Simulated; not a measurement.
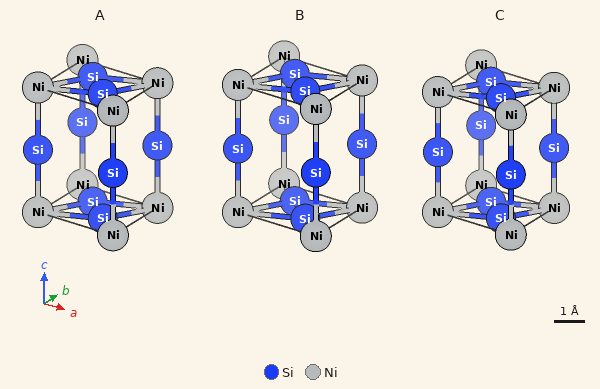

3 geometries from one relaxation of solid Si3Ni (a generated structure, set up in P6/mmm) (coarse preliminary run), in shuffled order. The picture is a ball-and-stick view of the cell of the calculation, seen slightly off an axis.

The calculation used DFT PBE, scalar-relativistic, plane waves, PAW. Settings: plane-wave cutoff 420 eV; k-point mesh 6 × 6 × 4; occupations gaussian; smearing width 0.1 eV; collinear spin; cell and atoms relaxed; force threshold 0.04 eV/Å; at most 70 steps.

**Order the frames from highest to lowest energy.**

C, A, B. They are steps 0, 1, 5, at +203 meV per atom, +52.6 meV per atom relative to the last. Over 4 accepted moves (5 points after the start) the energy falls by 203 meV per atom. All forces vanish by symmetry, so only the cell relaxes. The pressure goes from 25.04 to 0.22 GPa. The SCF was repeated once at an unchanged geometry on a basis and grid sized afresh for the cell, which shifted the energy by 2.2 meV per atom at most. No atom moves by more than 0.005 Å relative to the cell. The drawn cell changes as follows: a = b 3.975 → 4.248 Å (+6.9 %), c 4.195 → 4.444 Å (+5.9 %); the volume changes by +21.0 %. Near-neighbour distances that change, for instance: Ni–Si 2.295 → 2.452 Å, Si–Si 2.295 → 2.452 Å, Ni–Si 2.098 → 2.222 Å. The space group stays P6/mmm (No. 191). The program noted that the starting moments weren't kept.

Limits of the set-up: the k-point mesh is coarse for a cell with partly filled bands.

The PBE cell relaxation behind this (4 atoms in its input) needed 48 s of wall time on one thread of Intel Xeon at 2.5 GHz (Skylake/Cascade Lake), with a peak memory of 0.39 GiB. Command: `dft run input.yaml --threads 1 --pin off --max-ram 2560MiB --backend cpu --events-out ev --progress --plain --runs-dir out`. The host was shared with other jobs. The program was a development build.
